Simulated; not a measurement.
# Na on Pd(111): change of the work function

How does one ordered layer of Na (fcc site) change the work function of Pd(111), and what dipole does each adsorbate carry?

Main program and level: unnamed code; plane-wave DFT, PBEsol, built-in PAW, in the first sound run; inputs show where later runs differ.

**1. The starting structure**

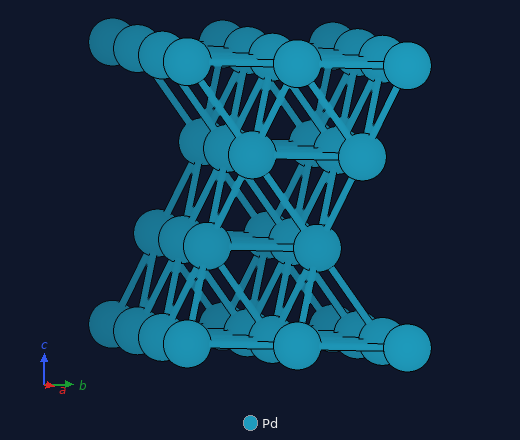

The cell as given, from the side, with the c axis up (palladium blue). 3×2×1 cells are drawn. Some periodic images of atoms are drawn too.

The cell holds 4 atoms: 4 Pd. Its edges and angles: a = 2.751 Å, b = 2.751 Å, c = 24.738 Å, α = 90.0°, β = 90.0°, γ = 60.0°. Vacuum lies along c.

**2. The clean slab**

The bare slab comes first, as the zero from which every change is counted. The two lowest layers are held at bulk places and the upper ones relax. The dipole correction removes the false field that a one-sided slab makes across the periodic vacuum, so each face gets a flat vacuum level of its own.

Input file input.yaml:

```yaml
crystal:
  lattice:
    - [2.7506453788, 0.0, 0.0]
    - [1.3753226894, 2.3821287749, 0.0]
    - [0.0, 0.0, 24.7376776414]
  atoms:
    - { symbol: Pd, position: [0.0, 0.0, 0.3638174986] }
    - { symbol: Pd, position: [0.3333333333, 0.3333333333, 0.4546058329] }
    - { symbol: Pd, position: [0.6666666667, 0.6666666667, 0.5453941671] }
    - { symbol: Pd, position: [0.0, 0.0, 0.6361825014] }
kpoints:
  mp_grid: { grid: [12, 12, 1] }
hamiltonian:
  xc: pbesol
scf:
  occupations: { method: fermi_dirac, width: 0.1 }
  convergence: { dr2_threshold: 1.0e-08 }
efield:
  axis: 3
  dipole_correction: true
  ramp_position: 0.97
  ramp_width: 0.06
relax:
  f_tol: 0.02
  max_steps: 60
  constraints: [{ sites: [0, 1] }]
output:
  write_potential: true
  write_density: true
  volumetric_format: npy
```

Run with:

```
> dft run input.yaml --threads 4 --pin off --max-ram 6144MiB --backend cpu --events-out ev --progress --plain --runs-dir out
```

Numbers of over 12 decimals in the logs are rounded to 6 here.

Log:

```text
Engine: dft, aarch64-unknown-linux-gnu
Pseudopotentials: kind: paw
Pseudopotential: Pd, paw, valence charge 18, recommended cutoff 420 eV (normal), Pd.paw
Functional definition: PBEsol
  exchange = pbesol_x
  correlation = pbesol_c
Crystal: 4 atoms, lattice volume = 162.091 Å³
Basis set: ecut = 420 eV, 3173 PW (Γ), exchange–correlation on 40×40×360 points (8 copies of the dense FFT grid, shifted against one another)
Bands: 44, of which v1, the nominal top of the filled ones, is band 36 counted from 1 (35 counted from 0)
Symmetry: 6 space group operations
k-points: 19 of 144 (time reversal used)
Non-local potential: Pd, projectors of the file, l = 0: 2, l = 1: 2, l = 2: 2, l = 3: 1
PAW form: soft (Blöchl's): semilocal exchange-correlation on the pseudo side does not see the compensation charge
PAW frozen core: Pd, regenerated for the run's functional, and the local potential with it (the file was generated under x = pbe(κ = 0.804, μ = 0.219515), c = pbe(β = 0.066725))
PAW one-centre angular grid: Pd, 590 points (default); XC on 64 Gauss nodes
Initial density: superposition of atomic densities (neutral atoms: chi_scale 0, normalization atom), corrected by the library's trained network
Initial wavefunctions: pseudopotential atomic-orbital guess
Functional: x = pbesol(κ = 0.804, μ = 0.123457), c = pbesol(β = 0.046)
SCF iter   1: F=—  HF=-27625.394385 eV  |F-HF|=—  |Δ(HF+E_count)|=         —  Δρ=1.30e-2  dr2=1.38e0  ethr=1.77e-3  p=0.000 e·Å  D=6.33e-14 V/Å  ΔV_dip=-0.00 eV  dr2_dipole=2.56e-8  V_vac-E_F(+/−)=4.93/4.93 eV  ⟨swp⟩=9.2  Hψ=3896  notcnv=0  defer=6
efield: sawtooth ramp at fractional position 0.9700 (set: `efield.ramp_position`, or a place that a band, a saddle search or an elastic batch's reference lends), width 0.0600; the density the first Hamiltonian is built on has a dipole p = 0.000 e·Å; the dipole correction subtracts the counter field D = 6.33e-14 V/Å, which shifts the + side's vacuum level by -0.00 eV against the − side's; the planar-averaged density in the ramp window peaks in size at 1.0e-5 e/Å³
preconditioner: auto → LDOS  [metal: Δε(μ)=0.011 eV  Ē_g=7.379 eV  σ=0.100 eV  W_gap=0.03  n_scr=18 (ndim 8)  ℏωp=18.4 eV  f_vac=0.591  D(μ)=8.48/eV (n_scr^D=102)  β→1.0]
SCF iter   2: F=—  HF=-27625.369617 eV  |F-HF|=—  |Δ(HF+E_count)|=   2.48e-2  Δρ=1.04e-2  dr2=2.70e-1  ethr=1.77e-3  p=0.000 e·Å  D=1.81e-5 V/Å  ΔV_dip=-0.00 eV  dr2_dipole=1.79e-9  V_vac-E_F(+/−)=5.39/5.39 eV  ⟨swp⟩=3.0  Hψ=1323  notcnv=0  defer=23
SCF iter   3: F=—  HF=-27625.342434 eV  |F-HF|=—  |Δ(HF+E_count)|=   2.72e-2  Δρ=3.95e-3  dr2=1.09e-1  ethr=3.75e-4  p=0.000 e·Å  D=1.08e-5 V/Å  ΔV_dip=-0.00 eV  dr2_dipole=1.07e-8  V_vac-E_F(+/−)=5.31/5.31 eV  ⟨swp⟩=2.1  Hψ=1275  notcnv=0  defer=23
SCF iter   4: F=—  HF=-27625.339519 eV  |F-HF|=—  |Δ(HF+E_count)|=   2.92e-3  Δρ=1.07e-3  dr2=5.31e-3  ethr=1.51e-4  p=-0.000 e·Å  D=-2.79e-6 V/Å  ΔV_dip=0.00 eV  dr2_dipole=1.35e-8  V_vac-E_F(+/−)=5.37/5.37 eV  ⟨swp⟩=1.6  Hψ=841  notcnv=0  defer=23
SCF iter   5: F=—  HF=-27625.339217 eV  |F-HF|=—  |Δ(HF+E_count)|=   3.02e-4  Δρ=5.05e-4  dr2=3.05e-4  ethr=7.37e-6  p=0.000 e·Å  D=5.49e-7 V/Å  ΔV_dip=-0.00 eV  dr2_dipole=4.51e-9  V_vac-E_F(+/−)=5.39/5.39 eV  ⟨swp⟩=2.1  Hψ=1191  notcnv=0  defer=23
SCF iter   6: F=—  HF=-27625.339508 eV  |F-HF|=—  |Δ(HF+E_count)|=   2.91e-4  Δρ=1.84e-4  dr2=5.62e-5  ethr=4.24e-7  p=0.000 e·Å  D=1.44e-6 V/Å  ΔV_dip=-0.00 eV  dr2_dipole=4.25e-11  V_vac-E_F(+/−)=5.38/5.38 eV  ⟨swp⟩=2.4  Hψ=1472  notcnv=0  defer=23
SCF iter   7: F=—  HF=-27625.339495 eV  |F-HF|=—  |Δ(HF+E_count)|=   1.24e-5  Δρ=3.24e-5  dr2=3.22e-6  ethr=7.81e-8  p=0.000 e·Å  D=2.93e-7 V/Å  ΔV_dip=-0.00 eV  dr2_dipole=7.75e-11  V_vac-E_F(+/−)=5.38/5.38 eV  ⟨swp⟩=2.3  Hψ=1379  notcnv=0  defer=23
SCF iter   8: F=—  HF=-27625.339497 eV  |F-HF|=—  |Δ(HF+E_count)|=   1.61e-6  Δρ=2.10e-5  dr2=1.05e-6  ethr=4.47e-9  p=0.000 e·Å  D=1.08e-7 V/Å  ΔV_dip=-0.00 eV  dr2_dipole=2.79e-11  V_vac-E_F(+/−)=5.38/5.38 eV  ⟨swp⟩=2.8  Hψ=1553  notcnv=0  defer=23
SCF iter   9: F=—  HF=-27625.339497 eV  |F-HF|=—  |Δ(HF+E_count)|=   3.84e-7  Δρ=5.50e-6  dr2=5.58e-8  ethr=1.46e-9  p=0.000 e·Å  D=1.19e-7 V/Å  ΔV_dip=-0.00 eV  dr2_dipole=1.67e-12  V_vac-E_F(+/−)=5.38/5.38 eV  ⟨swp⟩=2.1  Hψ=1199  notcnv=0  defer=23
SCF iter  10: F=-27625.339498 eV  HF=-27625.339498 eV  |F-HF|=5.12e-9  |Δ(HF+E_count)|=   1.37e-7  Δρ=1.57e-6  dr2=5.29e-9  ethr=1.39e-11  p=0.000 e·Å  D=1.76e-8 V/Å  ΔV_dip=-0.00 eV  dr2_dipole=2.12e-12  V_vac-E_F(+/−)=5.38/5.38 eV  ⟨swp⟩=10.0  Hψ=5893  notcnv=0
SCF 1 converged in 10 iterations: F = -27625.339498 eV  dr2 = 5.29e-9
  greatest PAW one-centre occupation: 0.999 electrons in one spin orbital (limit 2), on the Pd atom at site 0 (counted from 0), in its partial waves of l = 0
relax step   1: F+E_penalty+E_count = -27625.33949755 eV  Δ(F+E_penalty+E_count) = +0.000e0 eV  max|allowed force component| = 8.659e-2 eV/Å  Δτ_max = 0.0000 Å  (10 SCF iters, accepted)
Initial density: handed on by an earlier stage of this run
Initial wavefunctions: those handed on with the density
iter 1 solved again at ethr=2.02e-4 eV; its pass at ethr=3.10e-3 eV (dr2=1.45e-1 eV) is discarded
SCF iter   1: F=—  HF=-27625.354914 eV  |F-HF|=—  |Δ(HF+E_count)|=         —  Δρ=5.97e-3  dr2=1.21e-1  ethr=2.02e-4  p=-0.000 e·Å  D=-3.56e-7 V/Å  ΔV_dip=0.00 eV  dr2_dipole=2.26e-2  V_vac-E_F(+/−)=5.35/5.35 eV  ⟨swp⟩=1.5  Hψ=2945  notcnv=0  defer=23
efield: sawtooth ramp at fractional position 0.9700 (set: `efield.ramp_position`, or a place that a band, a saddle search or an elastic batch's reference lends), width 0.0600; the density the first Hamiltonian is built on has a dipole p = -0.000 e·Å; the dipole correction subtracts the counter field D = -3.56e-7 V/Å, which shifts the + side's vacuum level by +0.00 eV against the − side's; the planar-averaged density in the ramp window peaks in size at 2.2e-6 e/Å³
preconditioner: auto → LDOS  [metal: Δε(μ)=0.017 eV  Ē_g=7.582 eV  σ=0.100 eV  W_gap=0.04  n_scr=18 (ndim 8)  ℏωp=18.4 eV  f_vac=0.593  D(μ)=8.66/eV (n_scr^D=102)  β→1.0]
SCF iter   2: F=—  HF=-27625.354732 eV  |F-HF|=—  |Δ(HF+E_count)|=   1.82e-4  Δρ=4.27e-3  dr2=7.50e-2  ethr=1.68e-4  p=-0.005 e·Å  D=-6.06e-3 V/Å  ΔV_dip=0.15 eV  dr2_dipole=1.58e-2  V_vac-E_F(+/−)=5.52/5.37 eV  ⟨swp⟩=2.0  Hψ=1408  notcnv=0  defer=23
SCF iter   3: F=—  HF=-27625.342937 eV  |F-HF|=—  |Δ(HF+E_count)|=   1.18e-2  Δρ=1.31e-3  dr2=1.00e-2  ethr=1.04e-4  p=0.000 e·Å  D=2.01e-4 V/Å  ΔV_dip=-0.00 eV  dr2_dipole=2.03e-3  V_vac-E_F(+/−)=5.36/5.37 eV  ⟨swp⟩=2.0  Hψ=1315  notcnv=0  defer=23
[...]
SCF iter   8: F=—  HF=-27625.342167 eV  |F-HF|=—  |Δ(HF+E_count)|=   5.08e-7  Δρ=1.85e-5  dr2=1.41e-6  ethr=4.58e-9  p=0.000 e·Å  D=2.99e-4 V/Å  ΔV_dip=-0.01 eV  dr2_dipole=6.31e-9  V_vac-E_F(+/−)=5.36/5.37 eV  ⟨swp⟩=1.0  Hψ=813  notcnv=0  defer=23
SCF iter   9: F=—  HF=-27625.342167 eV  |F-HF|=—  |Δ(HF+E_count)|=   7.00e-8  Δρ=5.45e-6  dr2=1.55e-7  ethr=1.95e-9  p=0.000 e·Å  D=3.07e-4 V/Å  ΔV_dip=-0.01 eV  dr2_dipole=3.23e-9  V_vac-E_F(+/−)=5.36/5.37 eV  ⟨swp⟩=1.0  Hψ=813  notcnv=0  defer=23
SCF iter  10: F=-27625.342167 eV  HF=-27625.342167 eV  |F-HF|=3.45e-8  |Δ(HF+E_count)|=   1.26e-7  Δρ=1.88e-6  dr2=4.86e-9  ethr=1.39e-11  p=0.000 e·Å  D=3.10e-4 V/Å  ΔV_dip=-0.01 eV  dr2_dipole=2.21e-10  V_vac-E_F(+/−)=5.36/5.37 eV  ⟨swp⟩=8.6  Hψ=6142  notcnv=0
SCF 2 converged in 10 iterations: F = -27625.342167 eV  dr2 = 4.86e-9
  greatest PAW one-centre occupation: 0.999 electrons in one spin orbital (limit 2), on the Pd atom at site 3 (counted from 0), in its partial waves of l = 0
relax step   2: F+E_penalty+E_count = -27625.34216747 eV  Δ(F+E_penalty+E_count) = -2.670e-3 eV  max|allowed force component| = 4.265e-2 eV/Å  Δτ_max = 0.0658 Å  (10 SCF iters, accepted)
SCF iter   1: F=—  HF=-27625.343749 eV  |F-HF|=—  |Δ(HF+E_count)|=         —  Δρ=1.58e-3  dr2=5.49e-3  ethr=1.34e-4  p=0.000 e·Å  D=3.10e-4 V/Å  ΔV_dip=-0.01 eV  dr2_dipole=5.66e-4  V_vac-E_F(+/−)=5.37/5.37 eV  ⟨swp⟩=3.0  Hψ=1685  notcnv=0  defer=23
efield: sawtooth ramp at fractional position 0.9700 (set: `efield.ramp_position`, or a place that a band, a saddle search or an elastic batch's reference lends), width 0.0600; the density the first Hamiltonian is built on has a dipole p = 0.000 e·Å; the dipole correction subtracts the counter field D = 3.10e-4 V/Å, which shifts the + side's vacuum level by -0.01 eV against the − side's; the planar-averaged density in the ramp window peaks in size at 1.6e-6 e/Å³
preconditioner: auto → LDOS  [metal: Δε(μ)=0.017 eV  Ē_g=7.585 eV  σ=0.100 eV  W_gap=0.04  n_scr=18 (ndim 8)  ℏωp=18.4 eV  f_vac=0.593  D(μ)=8.68/eV (n_scr^D=102)  β→1.0]
SCF iter   2: F=—  HF=-27625.343651 eV  |F-HF|=—  |Δ(HF+E_count)|=   9.72e-5  Δρ=1.14e-3  dr2=5.52e-3  ethr=7.63e-6  p=0.002 e·Å  D=1.95e-3 V/Å  ΔV_dip=-0.05 eV  dr2_dipole=1.15e-3  V_vac-E_F(+/−)=5.33/5.37 eV  ⟨swp⟩=3.2  Hψ=1760  notcnv=0  defer=23
SCF iter   3: F=—  HF=-27625.342774 eV  |F-HF|=—  |Δ(HF+E_count)|=   8.77e-4  Δρ=3.42e-4  dr2=4.82e-4  ethr=7.63e-6  p=0.000 e·Å  D=6.30e-5 V/Å  ΔV_dip=-0.00 eV  dr2_dipole=5.39e-5  V_vac-E_F(+/−)=5.37/5.37 eV  ⟨swp⟩=2.0  Hψ=1267  notcnv=0  defer=23
SCF iter   4: F=—  HF=-27625.342746 eV  |F-HF|=—  |Δ(HF+E_count)|=   2.82e-5  Δρ=2.17e-4  dr2=1.17e-4  ethr=6.70e-7  p=0.000 e·Å  D=2.93e-4 V/Å  ΔV_dip=-0.01 eV  dr2_dipole=5.36e-8  V_vac-E_F(+/−)=5.36/5.37 eV  ⟨swp⟩=2.7  Hψ=1485  notcnv=0  defer=23
SCF iter   5: F=—  HF=-27625.342724 eV  |F-HF|=—  |Δ(HF+E_count)|=   2.26e-5  Δρ=5.30e-5  dr2=7.09e-6  ethr=1.63e-7  p=0.000 e·Å  D=2.57e-4 V/Å  ΔV_dip=-0.01 eV  dr2_dipole=3.51e-7  V_vac-E_F(+/−)=5.37/5.37 eV  ⟨swp⟩=2.1  Hψ=1232  notcnv=0  defer=23
SCF iter   6: F=—  HF=-27625.342719 eV  |F-HF|=—  |Δ(HF+E_count)|=   4.09e-6  Δρ=1.68e-5  dr2=1.43e-6  ethr=9.85e-9  p=0.000 e·Å  D=2.18e-4 V/Å  ΔV_dip=-0.01 eV  dr2_dipole=4.17e-8  V_vac-E_F(+/−)=5.37/5.37 eV  ⟨swp⟩=2.2  Hψ=1349  notcnv=0  defer=23
SCF iter   7: F=—  HF=-27625.342720 eV  |F-HF|=—  |Δ(HF+E_count)|=   4.56e-8  Δρ=1.04e-5  dr2=4.16e-7  ethr=1.99e-9  p=0.000 e·Å  D=2.06e-4 V/Å  ΔV_dip=-0.01 eV  dr2_dipole=1.05e-8  V_vac-E_F(+/−)=5.37/5.37 eV  ⟨swp⟩=2.3  Hψ=1315  notcnv=0  defer=23
SCF iter   8: F=—  HF=-27625.342720 eV  |F-HF|=—  |Δ(HF+E_count)|=   6.92e-8  Δρ=5.13e-6  dr2=1.48e-7  ethr=5.78e-10  p=0.000 e·Å  D=2.11e-4 V/Å  ΔV_dip=-0.01 eV  dr2_dipole=3.51e-10  V_vac-E_F(+/−)=5.37/5.37 eV  ⟨swp⟩=1.2  Hψ=868  notcnv=0  defer=23
SCF iter   9: F=—  HF=-27625.342720 eV  |F-HF|=—  |Δ(HF+E_count)|=   1.04e-8  Δρ=1.78e-6  dr2=1.03e-8  ethr=2.05e-10  p=0.000 e·Å  D=2.11e-4 V/Å  ΔV_dip=-0.01 eV  dr2_dipole=5.55e-10  V_vac-E_F(+/−)=5.37/5.37 eV  ⟨swp⟩=1.7  Hψ=964  notcnv=0  defer=23
SCF iter  10: F=-27625.342720 eV  HF=-27625.342720 eV  |F-HF|=6.37e-9  |Δ(HF+E_count)|=   3.47e-8  Δρ=5.35e-7  dr2=3.55e-10  ethr=1.39e-11  p=0.000 e·Å  D=2.11e-4 V/Å  ΔV_dip=-0.01 eV  dr2_dipole=1.85e-11  V_vac-E_F(+/−)=5.37/5.37 eV  ⟨swp⟩=9.2  Hψ=5206  notcnv=0
SCF 3 converged in 10 iterations: F = -27625.342720 eV  dr2 = 3.55e-10
relax step   3: F+E_penalty+E_count = -27625.34271964 eV  Δ(F+E_penalty+E_count) = -5.522e-4 eV  max|allowed force component| = 1.640e-3 eV/Å  Δτ_max = 0.0189 Å  (10 SCF iters, accepted)
NSCF: frozen V_eff on 19 k-points
the band table was solved once a step of the walk had ended and its energy, with any forces and stress, was formed, with the checks that follow a solve (4703 applications of the Hamiltonian). They found nothing against the state; the energy, forces and stress were not computed again (output.eigenvalues in the input reference)
WARN: The output density's exchange-correlation potential varies sharply where the density is thin. Do not read a vacuum level from v_tot or v_xc, or from such a field of the output density. On a cell that repeats whose density bears no net charge and no dipole along the vacuum's axis use v_es (v_loc + v_h of the components); under efield.dipole_correction with no amplitude use v_es + v_field, which holds any externa [...]
SCF converged after 10 iterations
Free energy (F): -27625.342720 eV
Harris-Foulkes:  -27625.342720 eV  (|F-HF|=6.37e-9)
Internal energy: -27625.067757 eV  (E = F + TS)
E sigma→0 (E₀):  -27625.205239 eV
Entropy (-TS):   -0.274962 eV (-68.741 meV/atom)
Fermi energy:    3.749666 eV
Dipole field:    D = 0.000217 V/Å  (p = 0.000195 e·Å, saw-weighted, corrected)
Work function:   Φ+ = 5.3664 eV   Φ− = 5.3718 eV
Levels:          The Fermi level and band energies are counted from a zero that moves with the ramp; work functions are not
--- Per-component energies (eV) ---
  E_band       = -1689.258392
  E_kinetic    = 2052.161704
  E_local      = -130808.957788  (includes V_loc(G=0)·N_el)
  E_nonlocal   = 878.154239
  E_hartree    = 64175.028388
  E_xc         = -668.272321
  E_vxc        = -841.344322  (∫ρ·V_xc dr)
  E_paw        = -14739.895986  (= ΣΔE_a)
  E_vpaw       = -1319.333094  (= ΣTr[D̂ρ^β])
  E_aug_tail   = 0.000886  (compensation charges beyond the density's cutoff)
  E_efield     = 0.000000  (sawtooth field / dipole correction)
  E_vefield    = 0.000306  (∫n·V_field dr)
  E_ewald      = 51485.503024
  E_core_change = 1.210096  (= ΣΔE_core)
  E_smearing   = -0.274962  (= −TS)
  E_closure    = -0.000000  (closes the sum)
  Σ components = -27625.342720   (vs F -27625.342720, Δ=0.00e0)
--- Forces (eV/Å), atoms counted from 1 ---
  atom   1  Pd     0.00000000    -0.00000000     0.08477699
  atom   2  Pd     0.00000000    -0.00000000    -0.08660854
  atom   3  Pd     0.00000000     0.00000000     0.00164019
  atom   4  Pd     0.00000000     0.00000000     0.00018468
  max |Σ_I F_I| component: 6.68e-6 eV/Å
--- Band table (eV; the first three rows and the last of 19) ---
  k-point 0: bands = [... 32 lower, 2.5084, 2.7605, 2.7605, 3.3106, 3.3106, 3.6777, 3.6777, 4.1544, ... 4 higher]
  k-point 1: bands = [... 32 lower, 2.4330, 2.7817, 2.7995, 2.9672, 3.3079, 3.4095, 3.6872, 4.7651, ... 4 higher]
  k-point 2: bands = [... 32 lower, 2.3505, 2.3688, 2.7420, 2.7890, 3.2986, 3.7099, 3.9011, 5.7447, ... 4 higher]
  k-point 18: bands = [... 32 lower, 3.1991, 3.4734, 3.5101, 3.5130, 9.9406, 10.1416, 10.1439, 10.9019, ... 4 higher]
--- Relaxed structure (3 steps of the walk, 3 accepted, 0 SCFs on fresh bases) ---
  F+E_penalty+E_count = -27625.34271964 eV   max|allowed force component| = 1.640e-3 eV/Å
  atoms:
    - { symbol: Pd, position: [0.0, 0.0, 0.3638174986] }
    - { symbol: Pd, position: [0.333333, 0.333333, 0.454606] }
    - { symbol: Pd, position: [0.666667, 0.666667, 0.544127] }
    - { symbol: Pd, position: [0, 0, 0.634287] }
```

The job ended after 10 s (4 threads of Arm Neoverse V2, shared host; peak memory 0.47 GiB).

The steps of the relaxation:

| step | energy less that of the first step (eV) | largest force component (eV/Å) |
| --- | --- | --- |
| 1 | 0.0000 | 0.0866 |
| 2 | -0.0027 | 0.0426 |
| 3 | -0.0032 | 0.0016 |

Forces are held to the 6 operations that the run works with; a distortion that breaks them can't arise in this run.

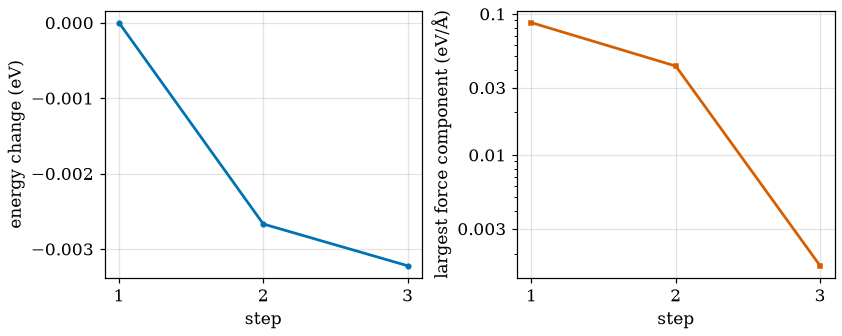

Energy and largest force along the relaxation.

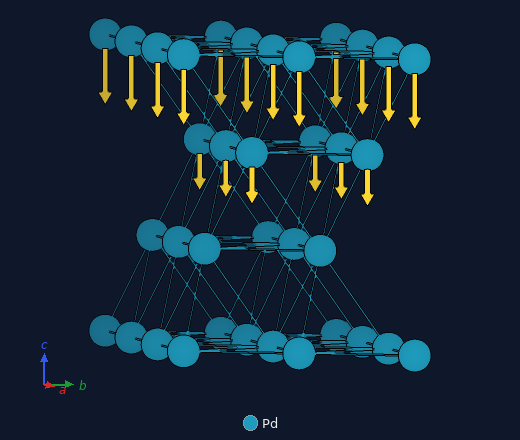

Displacements in the relaxation, exaggerated; the longest in the cell stands for 0.05 Å. 3×2×1 cells are drawn. Some periodic images of atoms are drawn too.

The atoms that moved most (Å):

| atom | dx | dy | dz | length |
| --- | --- | --- | --- | --- |
| Pd4 | 0.000 | 0.000 | -0.047 | 0.047 |
| Pd3 | 0.000 | 0.000 | -0.031 | 0.031 |

The relaxed structure:

```xyz
4
Lattice="2.7506 0.0000 0.0000 1.3753 2.3821 0.0000 0.0000 0.0000 24.7377" Properties=species:S:1:pos:R:3
Pd    0.0000    0.0000    9.0000
Pd    1.3753    0.7940   11.2459
Pd    2.7506    1.5881   13.4604
Pd    0.0000    0.0000   15.6908
```

This step gave:

| Quantity | Value |
| --- | --- |
| energy at zero smearing | -27625.2052 eV |
| work function, upper face | 5.366 eV |
| dipole along the normal | 1.95e-4 e·Å |

Running mean over 2.246 Å of the planar mean; the ramp of the sawtooth is left out. Electron's electrostatic potential energy less the Fermi level against z:

| z (Å) | electron's electrostatic potential energy less the Fermi level (eV) |
| --- | --- |
| 4 | 5.37 |
| 6 | 5.32 |
| 8 | -3.01 |
| 10 | -8.41 |
| 12 | -8.83 |
| 14 | -8.58 |
| 16 | -7.69 |
| 18 | 5.02 |
| 20 | 5.37 |

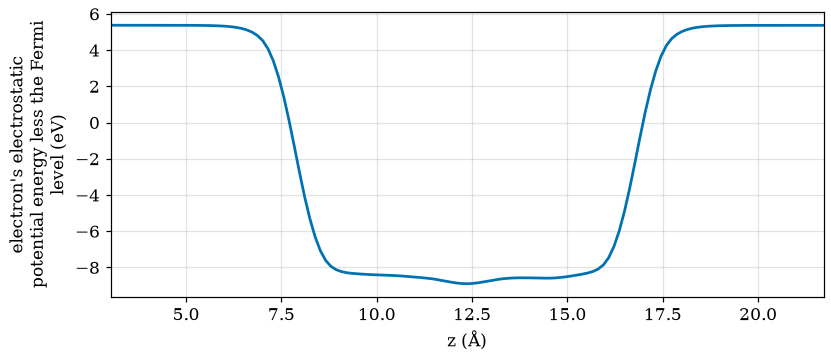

Electron's electrostatic potential energy less the Fermi level, plotted against z.

The relaxation took 3 steps and lowered the energy by 0.0032 eV; the largest force on the free atoms ends at 0.0016 eV/Å.

The work function of the upper face is 5.37 eV.

(Part 1 of 5 ends here.)

[Logs are printed without paths, hosts, clocks, repeated set-up lines and the standing remarks that a program may print on its own settings, such as how far it seeks lower states.]

[Hosts, paths, dates, database ids (printed as entryN), source tags and the programs' standing remarks are cut or masked in the printed files.]

[Maps of the electrostatic potential energy from the program leave out the sawtooth potential of an applied field or a dipole correction, so their vacuum need not be flat; planar profiles and work functions include it.]
